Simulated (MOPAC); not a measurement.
# GaSiH4O (SMILES [SiH3][O][GaH]) at 5 levels

Wanted: a comparison of 5 runs (AM1, MNDO, PM3, PM6, PM7) of GaSiH4O. 

The calculation is run with MOPAC 23.2.5.

6 further runs of the same task are left out: 3 that didn't finish, 3 set aside as unsound or not needed.

## (1) Starting point

GaSiH4O has 7 atoms, charge 0, and is taken as a doublet. SMILES: `[SiH3][O][GaH]`. The coordinates come from a PBE0-D4/def2-TZVP relaxation. This is one conformer, not always the lowest.

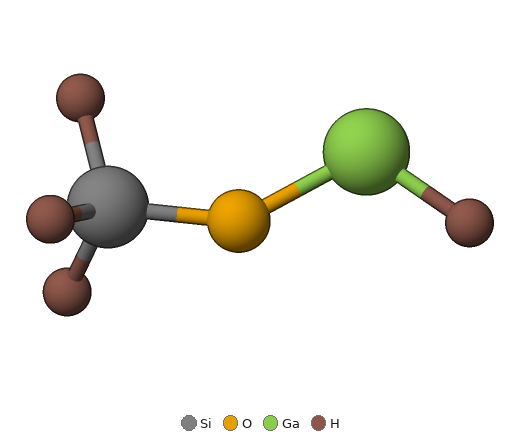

The structure, seen from a chosen angle (silicon grey, oxygen amber, gallium green, hydrogen brown).

## (2) Energy and gradient at AM1 (run 1)

Contents of run.mop:

```
AM1 DOUBLET DISP BONDS 1SCF GRADIENTS THREADS=1 AUX(PRECISION=6)


Si -0.907100 1 0.576700 1 -0.244500 1
O 0.281700 1 -0.375400 1 0.340400 1
Ga 1.972300 1 -0.895800 1 0.047800 1
H -2.099000 1 -0.248300 1 -0.578700 1
H -0.473700 1 1.297400 1 -1.475800 1
H -1.295700 1 1.586500 1 0.776300 1
H 2.521500 1 -1.941000 1 1.134400 1
```

Command:

```console
$ mopac run.mop
```

run.out:

```text
MOPAC v23.2.5
AM1 CALCULATION RESULTS
[...]
           Empirical Formula: H4 O Si Ga  =     7 atoms
      MOLECULAR POINT GROUP   :   Cs
[...]
     SCF FIELD WAS ACHIEVED
[...]
                              SUM =          1.04367 KCAL/MOL = FINAL HEAT OF FORMATION
          TOTAL ENERGY            =       -516.97731 EV
          ELECTRONIC ENERGY       =      -1167.92106 EV
          CORE-CORE REPULSION     =        650.94375 EV
          COSMO AREA              =        119.13 SQUARE ANGSTROMS
          COSMO VOLUME            =        106.64 CUBIC ANGSTROMS
          GRADIENT NORM           =        126.08074          =       47.65404 PER ATOM
          IONIZATION POTENTIAL    =         10.018126 EV
          ALPHA SOMO LUMO (EV)    =        -10.018 -0.963
          BETA  SOMO LUMO (EV)    =        -10.403 -0.911
          NO. OF ALPHA ELECTRONS  =          9
          NO. OF BETA  ELECTRONS  =          8
          MOLECULAR WEIGHT        =        117.8515         POINT GROUP:  Cs
[...]
                             CARTESIAN COORDINATES
   1   Si       -0.907100000     0.576700000    -0.244500000
   2    O        0.281700000    -0.375400000     0.340400000
   3   Ga        1.972300000    -0.895800000     0.047800000
   4    H       -2.099000000    -0.248300000    -0.578700000
   5    H       -0.473700000     1.297400000    -1.475800000
   6    H       -1.295700000     1.586500000     0.776300000
   7    H        2.521500000    -1.941000000     1.134400000
           Empirical Formula: H4 O Si Ga  =     7 atoms
      MOLECULAR POINT GROUP   :   Cs
[...]
              NET ATOMIC CHARGES AND DIPOLE CONTRIBUTIONS
  ATOM NO.   TYPE          CHARGE      No. of ELECS.   s-Pop       p-Pop
    1         Si           1.122779        2.8772     0.81525     2.06197
    2          O          -0.745985        6.7460     1.80901     4.93698
    3         Ga           0.390903        2.6091     0.68643     1.92267
    4          H          -0.244243        1.2442     1.24424
    5          H          -0.264862        1.2649     1.26486
    6          H          -0.244288        1.2443     1.24429
    7          H          -0.014305        1.0143     1.01431
 DIPOLE           X         Y         Z       TOTAL
 POINT-CHG.     2.214    -0.314    -0.881     2.403
 HYBRID         0.020    -0.169     0.182     0.249
 SUM            2.234    -0.483    -0.699     2.390
[...]
                    (S**2)  =    0.788187
[...]
 * JOB ENDED NORMALLY *
[...]
```

Run time: 0.04 s. Hardware: 1 thread of Arm Neoverse V1, shared host.

## (3) Energy and gradient at MNDO (run 2)

Contents of job.mop:

```
1SCF DISP DOUBLET BONDS GRADIENTS MNDO AUX(PRECISION=6) THREADS=1
GaH4OSi

Si -0.907100 1 0.576700 1 -0.244500 1
O 0.281700 1 -0.375400 1 0.340400 1
Ga 1.972300 1 -0.895800 1 0.047800 1
H -2.099000 1 -0.248300 1 -0.578700 1
H -0.473700 1 1.297400 1 -1.475800 1
H -1.295700 1 1.586500 1 0.776300 1
H 2.521500 1 -1.941000 1 1.134400 1
```

Command:

```console
$ mopac job.mop
```

job.out:

```text
MOPAC v23.2.5
MNDO CALCULATION RESULTS
[...]
           Empirical Formula: H4 O Si Ga  =     7 atoms
      MOLECULAR POINT GROUP   :   Cs
[...]
     SCF FIELD WAS ACHIEVED
[...]
                              SUM =         -9.27422 KCAL/MOL = FINAL HEAT OF FORMATION
          TOTAL ENERGY            =       -524.28344 EV
          ELECTRONIC ENERGY       =      -1168.76027 EV
          CORE-CORE REPULSION     =        644.47683 EV
          COSMO AREA              =        119.13 SQUARE ANGSTROMS
          COSMO VOLUME            =        106.64 CUBIC ANGSTROMS
          GRADIENT NORM           =         85.97191          =       32.49433 PER ATOM
          IONIZATION POTENTIAL    =         10.053240 EV
          ALPHA SOMO LUMO (EV)    =        -10.143  1.589
          BETA  SOMO LUMO (EV)    =        -10.053 -1.562
          NO. OF ALPHA ELECTRONS  =          9
          NO. OF BETA  ELECTRONS  =          8
          MOLECULAR WEIGHT        =        117.8515         POINT GROUP:  Cs
[...]
                             CARTESIAN COORDINATES
   1   Si       -0.907100000     0.576700000    -0.244500000
   2    O        0.281700000    -0.375400000     0.340400000
   3   Ga        1.972300000    -0.895800000     0.047800000
   4    H       -2.099000000    -0.248300000    -0.578700000
   5    H       -0.473700000     1.297400000    -1.475800000
   6    H       -1.295700000     1.586500000     0.776300000
   7    H        2.521500000    -1.941000000     1.134400000
           Empirical Formula: H4 O Si Ga  =     7 atoms
      MOLECULAR POINT GROUP   :   Cs
[...]
              NET ATOMIC CHARGES AND DIPOLE CONTRIBUTIONS
  ATOM NO.   TYPE          CHARGE      No. of ELECS.   s-Pop       p-Pop
    1         Si           1.585467        2.4145     1.01294     1.40159
    2          O          -0.837821        6.8378     1.79785     5.03997
    3         Ga           0.463345        2.5367     1.56129     0.97537
    4          H          -0.383477        1.3835     1.38348
    5          H          -0.408302        1.4083     1.40830
    6          H          -0.383656        1.3837     1.38366
    7          H          -0.035557        1.0356     1.03556
 DIPOLE           X         Y         Z       TOTAL
 POINT-CHG.     3.100    -0.770    -0.790     3.291
 HYBRID        -0.316     0.173    -0.048     0.363
 SUM            2.784    -0.597    -0.837     2.968
[...]
                    (S**2)  =    0.873982
[...]
 * JOB ENDED NORMALLY *
[...]
```

Wall time 0.04 s (1 thread of Arm Neoverse V1, shared host).

Runs 3 to 4 aren't shown in full; the table further down has their settings and results.

## (4) Energy and gradient at PM7 (run 5)

Contents of calc.mop:

```
1SCF GRADIENTS DISP DOUBLET BONDS UHF PM7 AUX(PRECISION=9) THREADS=1


Si    -0.907100 +1     0.576700 +1    -0.244500 +1
O      0.281700 +1    -0.375400 +1     0.340400 +1
Ga     1.972300 +1    -0.895800 +1     0.047800 +1
H     -2.099000 +1    -0.248300 +1    -0.578700 +1
H     -0.473700 +1     1.297400 +1    -1.475800 +1
H     -1.295700 +1     1.586500 +1     0.776300 +1
H      2.521500 +1    -1.941000 +1     1.134400 +1
```

Command:

```console
$ mopac calc.mop
```

calc.out:

```text
MOPAC v23.2.5
PM7 CALCULATION RESULTS
[...]
           Empirical Formula: H4 O Si Ga  =     7 atoms
      MOLECULAR POINT GROUP   :   Cs
[...]
     SCF FIELD WAS ACHIEVED
[...]
                              SUM =        -55.45079 KCAL/MOL = FINAL HEAT OF FORMATION
          TOTAL ENERGY            =       -511.03937 EV
          ELECTRONIC ENERGY       =      -1165.68865 EV
          CORE-CORE REPULSION     =        654.64929 EV
          COSMO AREA              =        119.13 SQUARE ANGSTROMS
          COSMO VOLUME            =        106.64 CUBIC ANGSTROMS
          GRADIENT NORM           =         80.53988          =       30.44122 PER ATOM
          IONIZATION POTENTIAL    =          7.817565 EV
          ALPHA SOMO LUMO (EV)    =         -7.818  1.493
          BETA  SOMO LUMO (EV)    =        -10.958 -0.174
          NO. OF ALPHA ELECTRONS  =          9
          NO. OF BETA  ELECTRONS  =          8
          MOLECULAR WEIGHT        =        117.8515         POINT GROUP:  Cs
[...]
                             CARTESIAN COORDINATES
   1   Si       -0.907100000     0.576700000    -0.244500000
   2    O        0.281700000    -0.375400000     0.340400000
   3   Ga        1.972300000    -0.895800000     0.047800000
   4    H       -2.099000000    -0.248300000    -0.578700000
   5    H       -0.473700000     1.297400000    -1.475800000
   6    H       -1.295700000     1.586500000     0.776300000
   7    H        2.521500000    -1.941000000     1.134400000
           Empirical Formula: H4 O Si Ga  =     7 atoms
      MOLECULAR POINT GROUP   :   Cs
[...]
              NET ATOMIC CHARGES AND DIPOLE CONTRIBUTIONS
  ATOM NO.   TYPE          CHARGE      No. of ELECS.   s-Pop       p-Pop       d-Pop
    1         Si           0.204446        3.7956     0.90330     2.68754     0.20470
    2          O          -0.835495        6.8355     1.71676     5.11873
    3         Ga           0.480958        2.5190     1.43267     1.08637
    4          H           0.039571        0.9604     0.96043
    5          H           0.028601        0.9714     0.97140
    6          H           0.039532        0.9605     0.96047
    7          H           0.042387        0.9576     0.95761
 DIPOLE           X         Y         Z       TOTAL
 POINT-CHG.     2.338     0.041    -1.430     2.741
 HYBRID        -0.643    -0.616     1.209     1.501
 SUM            1.695    -0.576    -0.222     1.804
[...]
                    (S**2)  =    0.768976
[...]
 * JOB ENDED NORMALLY *
[...]
```

Run time: 0.04 s. Hardware: 1 thread of Arm Neoverse V1, shared host.

## (5) All runs side by side

| run | level | heat of formation (kcal/mol) | dipole moment (D) | HOMO energy (eV) | LUMO energy (eV) | wall time |
| --- | --- | --- | --- | --- | --- | --- |
| 1 | AM1 | 1.04 | 2.39 | -10.02 | -0.96 | 0.04 s |
| 2 | MNDO | -9.27 | 2.97 | -10.05 | -1.56 | 0.04 s |
| 3 | PM3 | -11.14 | 2.74 | -8.99 | -1.05 | 0.04 s |
| 4 | PM6 | -47.90 | 2.43 | -9.62 | -1.81 | 0.04 s |
| 5 | PM7 | -55.45 | 1.80 | -7.82 | -0.17 | 0.04 s |

## (6) Results

| quantity | value |
| --- | --- |
| run 5: total energy | -18.78035 Eh |
| run 5: dipole moment | 1.80 D |
| run 5: HOMO energy (over α and β) | -7.82 eV |
| run 5: LUMO energy (over α and β) | -0.17 eV |
| run 5: dispersion energy | -0.16 kJ/mol |
| run 5: heat of formation at this unrelaxed shape | -55.5 kcal/mol |
| run 5: ⟨S²⟩ | 0.769 |
| run 5: largest force on an atom | 2.204 eV/Å |

In words: The dipole moment (its size) runs from 1.80 D (PM7) to 2.97 D (MNDO). Spin contamination of the reference: run 3 ⟨S²⟩ = 0.89, run 2 ⟨S²⟩ = 0.87. Force-field and semi-empirical energies have zeros of their own, so their totals don't compare. All runs together took 0.2 s, the longest 0.04 s.
